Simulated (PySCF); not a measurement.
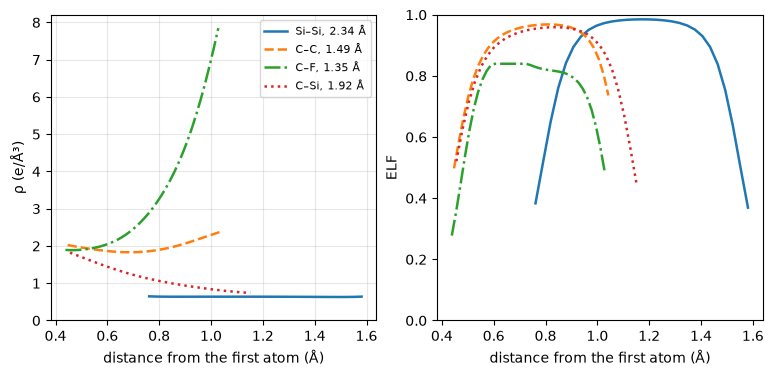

Figure 1: C$_{3}$H$_{11}$F$_{3}$Si$_{3}$ (SMILES C[Si]([SiH3])([SiH3])CC(F)(F)F). Electron density and electron localisation function along straight lines between neighbouring atoms. The curves leave out the atomic cores.

Geometry: GFN2-xTB.

Level of theory: PBE0/pcSseg-1, SCF density, gas phase, non-relativistic in PySCF.

The calculation's input:

```
{"job": {"kind": "nmr", "xc": "PBE0", "basis": "pcSseg-1"}, "charge": 0, "multiplicity": 1}
C     -1.391109    -1.219254    -1.342842
Si    -0.476392    -0.108028    -0.072945
Si    -1.086434     2.114659    -0.490381
Si    -0.751253    -1.063152     2.048793
C      1.364934    -0.370233    -0.644546
C      2.313224     0.406392     0.201531
F      2.080586     1.734675     0.167975
F      3.604672     0.256120    -0.156139
F      2.256024     0.062742     1.504727
H     -2.461107    -1.188301    -1.162810
H     -1.225372    -0.894462    -2.366702
H     -1.081701    -2.259109    -1.277529
H     -0.656017     2.604239    -1.805179
H     -2.550644     2.210262    -0.464728
H     -0.571853     3.043496     0.513906
H     -0.131310    -2.387166     2.179170
H     -2.186568    -1.243861     2.296536
H     -0.225277    -0.222462     3.122723
H      1.657934    -1.417747    -0.579644
H      1.512515    -0.048134    -1.674952
```

Launched as:

```sh
OMP_NUM_THREADS=1 python probes_run.py task.json out
```

### What can be read from the curves?

Si–Si (2.34 Å): ρ is about 0.64 e/Å³ halfway; the ELF peaks at about 1 between the atoms; localised, covalent bonding.
C–C (1.49 Å): ρ is about 1.8 e/Å³ halfway; the ELF peaks at about 0.95 between the atoms, as expected for localised, covalent bonding.
C–F (1.35 Å): ρ is about 2.3 e/Å³ halfway, with its minimum of 1.9 e/Å³ about 0.5 Å from C; the ELF peaks at about 0.85 between the atoms, as expected for a shared but strongly polarised pair.
C–Si (1.92 Å): ρ at the midpoint is about 0.88 e/Å³; the ELF peaks at about 0.95 between the atoms (a covalent bond).

Run time: the PBE0/pcSseg-1 NMR shielding run behind this (20 atoms in its input) took 62 s on one thread of Arm Neoverse V1, with a peak memory of 1 GiB. The host was shared with other jobs.
